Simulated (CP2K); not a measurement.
**MgSi2H6 (Mg(SiH3)2) at 3 levels**

Aim: a comparison of 3 runs (PM6, IPEA1-xTB, GFN0-xTB) of MgSi2H6 (Mg(SiH3)2). 

The calculation is run with CP2K 2026.2.

5 further runs of the same task are left out: 2 that didn't finish, 3 set aside as unsound or not needed.

### 1 The system as given

MgSi2H6 has 9 atoms, charge 0, and is taken as a singlet. SMILES: `[SiH3][Mg][SiH3]`. Geometry: a GFN2-xTB relaxation, a rough one for these elements and not checked as a minimum.

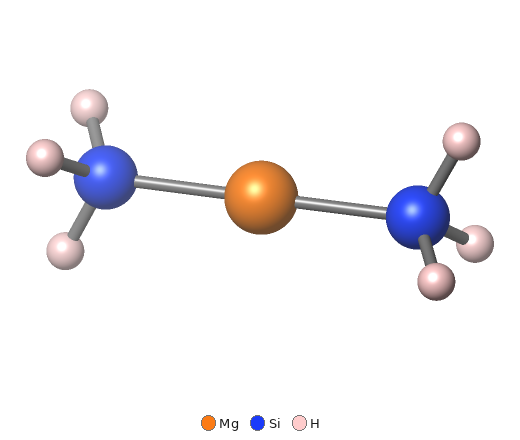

The structure, seen from a chosen angle (magnesium orange, silicon blue, hydrogen pink).

### 2 Energy and forces at PM6 (run 1)

The input, run.inp:

```
&global
    project run
    run_type ENERGY_FORCE
    print_level MEDIUM
&end global
&force_eval
    method QUICKSTEP
    &dft
        charge 0
        multiplicity 1
        ! Quickstep
        &qs
            method PM6
            eps_default 1.0E-10
            &se
                &coulomb
                    cutoff [angstrom] 50
                    rc_range [angstrom] 0
                &end coulomb
                &exchange
                    cutoff [angstrom] 50
                    rc_range [angstrom] 0
                &end exchange
            &end se
        &end qs
        &poisson
            periodic NONE
            poisson_solver ANALYTIC
        &end poisson
        &scf
            scf_guess ATOMIC
            eps_scf 1.0E-07
            max_scf 100
            added_mos 2
            &diagonalization
                algorithm STANDARD
            &end diagonalization
            &mixing
                method DIRECT_P_MIXING
                alpha 0.4
            &end mixing
        &end scf
        ! extra output
        &print
            &moments
                periodic F
                reference COM
                max_moment 1
            &end moments
            &mo ON
                energies T
                occupation_numbers T
                ndigits 6
                &each
                    qs_scf 0
                &end each
                add_last NUMERIC
            &end mo
            &hirshfeld OFF
            &end hirshfeld
        &end print
    &end dft
    ! atoms, cell and kinds
    &subsys
        ! vacuum box
        &cell
            abc [angstrom] 12.6 12.5 16.5
            periodic NONE
        &end cell
        &coord
            UNIT bohr
            Mg     0.0400055     0.0567863     0.0016819
            Si     0.0016252    -0.0229602     4.8718462
            H      1.6306636    -1.9752362     6.0716711
            H     -2.4959314    -0.5183897     6.0642067
            H      0.8277567     2.3236072     6.1782517
            Si     0.0086738     0.0377756    -4.8704667
            H      2.4258603     0.7165275    -6.1347691
            H     -1.8116804     1.7971106    -6.0940266
            H     -0.6269544    -2.4152212    -6.0883952
        &end coord
        &topology
            &center_coordinates
            &end center_coordinates
        &end topology
    &end subsys
    ! extra output
    &print
        &forces ON
        &end forces
    &end print
&end force_eval
```

Command:

```sh
$ OMP_NUM_THREADS=1 cp2k.psmp -i run.inp -o run.out
```

The log of the run:

```text
CP2K| version string:                                       CP2K version 2026.2
[...]
 GLOBAL| Method name                                                        CP2K
[...]
 GLOBAL| Run type                                                   ENERGY_FORCE
[...]
                             - Atoms:                                          9
[...]
                             - Spherical basis functions:                     28
[...]
 Number of electrons:                                                         16
[...]
     1 P_Mix/Diag. 0.40E+00    0.0     0.87970210        -5.4464638220 -5.45E+00
[...]
    21 DIIS/Diag.  0.11E-07    0.0     0.00000003        -9.2228374844 -1.07E-14
  *** SCF run converged in    21 steps ***
  Core-core repulsion energy [eV]:                            421.73497827721093
  Core Hamiltonian energy [eV]:                              -343.91058154728341
  Two-electron integral energy [eV]:                         -657.58113553175883
  Electronic energy [eV]:                                    -672.70114931316277
  Total energy [eV]:                                         -250.96617103595190
  Atomic reference energy [eV]:                               250.84575858078159
  Heat of formation [kcal/mol]:                                -2.77677740201474
[...]
 SE_DIPOLE| Moment [Debye]         -0.06672282      -0.09512506      -0.01052001
 SE_DIPOLE| Derivative [a.u.]       0.00000000       0.00000000       0.00000000
 ENERGY| Total FORCE_EVAL ( QS ) energy [hartree]             -9.222837484448053
[...]
```

It took 0.28 s on 1 thread of Arm Neoverse V1, shared host.

### 3 Energy and gradient at IPEA1-xTB (run 2)

The input, cp2k_ase.py:

```python
import numpy as np
from ase import Atoms
from ase.calculators.cp2k import CP2K

atoms = Atoms(['Mg', 'Si', 'H', 'H', 'H', 'Si', 'H', 'H', 'H'],
              positions=[(0.021170, 0.030050, 0.000890),
                         (0.000860, -0.012150, 2.578070),
                         (0.862910, -1.045250, 3.212990),
                         (-1.320790, -0.274320, 3.209040),
                         (0.438030, 1.229600, 3.269390),
                         (0.004590, 0.019990, -2.577340),
                         (1.283710, 0.379170, -3.246380),
                         (-0.958700, 0.950990, -3.224820),
                         (-0.331770, -1.278080, -3.221840)])
atoms.set_cell([10.6, 10.5, 14.5])
atoms.center()
cp2k_input = """
&FORCE_EVAL
    METHOD QUICKSTEP
    &DFT
        CHARGE 0
        MULTIPLICITY 1
        &QS
            METHOD XTB
            EPS_DEFAULT 1.0E-10
            &XTB
                GFN_TYPE TBLITE
                &TBLITE
                    METHOD IPEA1
                &END TBLITE
                CHECK_ATOMIC_CHARGES F
            &END XTB
        &END QS
        &POISSON
            PERIODIC NONE
            POISSON_SOLVER ANALYTIC
        &END POISSON
        &SCF
            SCF_GUESS ATOMIC
            EPS_SCF 1.0E-06
            MAX_SCF 96
            ADDED_MOS 4
            EPS_DIIS 1
            &DIAGONALIZATION
                ALGORITHM STANDARD
            &END DIAGONALIZATION
            &MIXING
                METHOD DIRECT_P_MIXING
                ALPHA 0.8
            &END MIXING
        &END SCF
        # extra output
        &PRINT
            &MOMENTS
                PERIODIC F
                REFERENCE COM
                MAX_MOMENT 1
            &END MOMENTS
            &MO ON
                ENERGIES T
                OCCUPATION_NUMBERS T
                NDIGITS 6
                &EACH
                    QS_SCF 0
                &END EACH
                ADD_LAST NUMERIC
            &END MO
            &HIRSHFELD OFF
            &END HIRSHFELD
        &END PRINT
    &END DFT
    &SUBSYS
    &END SUBSYS
&END FORCE_EVAL
"""
calc = CP2K(command="cp2k.psmp -s", label="run", inp=cp2k_input, basis_set=None, basis_set_file=None, potential_file=None, pseudo_potential=None, xc=None, cutoff=None, max_scf=None, charge=None, uks=False,
            force_eval_method=None, print_level="LOW", poisson_solver=None, stress_tensor=False)
atoms.calc = calc
e = atoms.get_potential_energy()
f = atoms.get_forces()
print(f"energy = {e:.6f} eV")
print("forces (eV/angstrom):")
for s, v in zip(atoms.get_chemical_symbols(), f):
    print(f"{s:2s} {v[0]:10.5f} {v[1]:10.5f} {v[2]:10.5f}")
```

Command:

```sh
$ OMP_NUM_THREADS=1 python cp2k_ase.py
```

The log of the run:

```text
energy = -215.135100 eV
forces (eV/angstrom):
Mg   -0.00774   -0.01086   -0.00256
Si   -0.00176   -0.00982    0.05368
H    -0.52250    0.61525   -0.12977
H     0.79287    0.15070   -0.12882
H    -0.26439   -0.74948   -0.16151
Si   -0.00110    0.00661   -0.06298
H    -0.77267   -0.21774    0.15212
H     0.57859   -0.56500    0.13995
H     0.19870    0.78034    0.13988
```

run.out:

```text
CP2K| version string:                                       CP2K version 2026.2
 CP2K| Input file name                                                   run.inp

[... 82 lines left out ...]
  Step     Update method      Time    Convergence         Total energy    Change
[... 15 lines left out ...]
  Self-consistent dispersion energy:                            0.00000000000000
[... 6 lines left out ...]
  Total energy (extrapolated to T->0):                         -7.90606978319417
[... 5 lines left out ...]
 TB_DIPOLE| Derivative [a.u.]       0.00000000       0.00000000       0.00000000
[... 39 lines left out ...]
 -------------------------------------------------------------------------------
```

It took 0.84 s on 1 thread of Arm Neoverse V1, shared host.

### 4 Energy and forces at GFN0-xTB (run 3)

The input, job.inp:

```
&GLOBAL
    PROJECT job
    RUN_TYPE ENERGY_FORCE
    PRINT_LEVEL MEDIUM
&END GLOBAL
&FORCE_EVAL
    METHOD QS
    &DFT
        CHARGE 0
        MULTIPLICITY 1
        ! Quickstep
        &QS
            METHOD XTB
            EPS_DEFAULT 1.0E-10
            &XTB
                GFN_TYPE 0
                CHECK_ATOMIC_CHARGES F
            &END XTB
        &END QS
        ! no periodic images
        &POISSON
            PERIODIC NONE
            POISSON_SOLVER ANALYTIC
        &END POISSON
        &SCF
            SCF_GUESS ATOMIC
            EPS_SCF 1.0E-07
            MAX_SCF 150
            ADDED_MOS 2
            &DIAGONALIZATION
                ALGORITHM STANDARD
            &END DIAGONALIZATION
            &MIXING
                METHOD DIRECT_P_MIXING
                ALPHA 0.4
            &END MIXING
        &END SCF
        &PRINT
            &MOMENTS
                PERIODIC F
                REFERENCE COM
                MAX_MOMENT 1
            &END MOMENTS
            &MO ON
                ENERGIES T
                OCCUPATION_NUMBERS T
                NDIGITS 6
                &EACH
                    QS_SCF 0
                &END EACH
                ADD_LAST NUMERIC
            &END MO
            &HIRSHFELD OFF
            &END HIRSHFELD
        &END PRINT
    &END DFT
    &SUBSYS
        &CELL
            ABC [angstrom] 18.6 18.5 22.5
            PERIODIC NONE
        &END CELL
        &COORD
            UNIT bohr
            Mg     0.0400055     0.0567863     0.0016819
            Si     0.0016252    -0.0229602     4.8718462
            H      1.6306636    -1.9752362     6.0716711
            H     -2.4959314    -0.5183897     6.0642067
            H      0.8277567     2.3236072     6.1782517
            Si     0.0086738     0.0377756    -4.8704667
            H      2.4258603     0.7165275    -6.1347691
            H     -1.8116804     1.7971106    -6.0940266
            H     -0.6269544    -2.4152212    -6.0883952
        &END COORD
        &TOPOLOGY
            &CENTER_COORDINATES
            &END CENTER_COORDINATES
        &END TOPOLOGY
    &END SUBSYS
    &PRINT
        &FORCES ON
        &END FORCES
    &END PRINT
&END FORCE_EVAL
```

Command:

```sh
$ OMP_NUM_THREADS=1 cp2k.psmp -i job.inp > job.out 2>&1
```

The log of the run:

```text
CP2K| version string:                                       CP2K version 2026.2
[...]
 GLOBAL| Method name                                                        CP2K
[...]
 GLOBAL| Run type                                                   ENERGY_FORCE
[...]
                             - Atoms:                                          9
[...]
                             - Spherical basis functions:                     39
[...]
 Number of electrons:                                                         16
[...]
 TB_DIPOLE| Moment [Debye]          0.12844337       0.18241349       0.01744496
 TB_DIPOLE| Derivative [a.u.]       0.00000000       0.00000000       0.00000000
[...]
 ENERGY| Total FORCE_EVAL ( QS ) energy [hartree]             -7.686500549492666
 FORCES| Atomic forces [hartree/bohr]
 FORCES|   Atom     x               y               z               |f|
 FORCES|      1 -1.53865079E-04 -2.17556692E-04 -1.24061561E-05   2.66756986E-04
 FORCES|      2  8.09507351E-05  1.50051600E-04 -1.71003394E-02   1.71011893E-02
 FORCES|      3 -4.13606569E-03  4.76500148E-03  1.49442457E-03   6.48425658E-03
 FORCES|      4  6.21522148E-03  1.11625218E-03  1.50960962E-03   6.49260489E-03
 FORCES|      5 -2.07225705E-03 -5.86211379E-03  1.20760062E-03   6.33379244E-03
 FORCES|      6  6.77635121E-05  7.17695083E-05  1.69708723E-02   1.69711594E-02
 FORCES|      7 -6.02897972E-03 -1.70439254E-03 -1.27065486E-03   6.39281739E-03
 FORCES|      8  4.50063736E-03 -4.44874077E-03 -1.38730834E-03   6.47855350E-03
 FORCES|      9  1.52659446E-03  6.12972902E-03 -1.41179836E-03   6.47280798E-03
 FORCES| Sum    -8.95550994E-17 -3.12250226E-17  9.47592699E-17
 FORCES| Total atomic force                                       1.34068777E-16
[...]
```

Wall time 0.26 s (1 thread of Arm Neoverse V1, shared host).

### 5 The series

```csv
run,level,SCF convergence threshold,iteration cap,energy (Eh),dipole moment (D),HOMO energy (eV),LUMO energy (eV),wall time
1,PM6,1e-07,100,-9.222837,0.12,-7.53,-0.79,0.28 s
2,IPEA1-xTB,1e-06,96,-7.906070,0.04,-10.28,-7.26,0.84 s
3,GFN0-xTB,1e-07,150,-7.686501,0.22,-9.21,-7.41,0.26 s
```

### 6 Outcome

| quantity | value |
| --- | --- |
| run 3: total energy | -7.68650 Eh |
| run 3: dipole moment (from atomic charges alone) | 0.22 D |
| run 3: HOMO energy | -9.21 eV |
| run 3: LUMO energy | -7.41 eV |
| run 3: HOMO–LUMO gap | 1.79 eV |
| run 3: dispersion energy | -5.55 kJ/mol |
| run 3: largest force on an atom | 0.879 eV/Å |

In words: The dipole moment (its size) runs from 0.04 D (IPEA1-xTB) to 0.22 D (GFN0-xTB). Some of these are taken from atomic charges alone. The HOMO–LUMO gap runs from 1.79 eV (GFN0-xTB) to 6.75 eV (PM6). Force-field and semi-empirical energies have zeros of their own, so their totals don't compare. All runs together took 1.4 s, the longest 0.84 s.
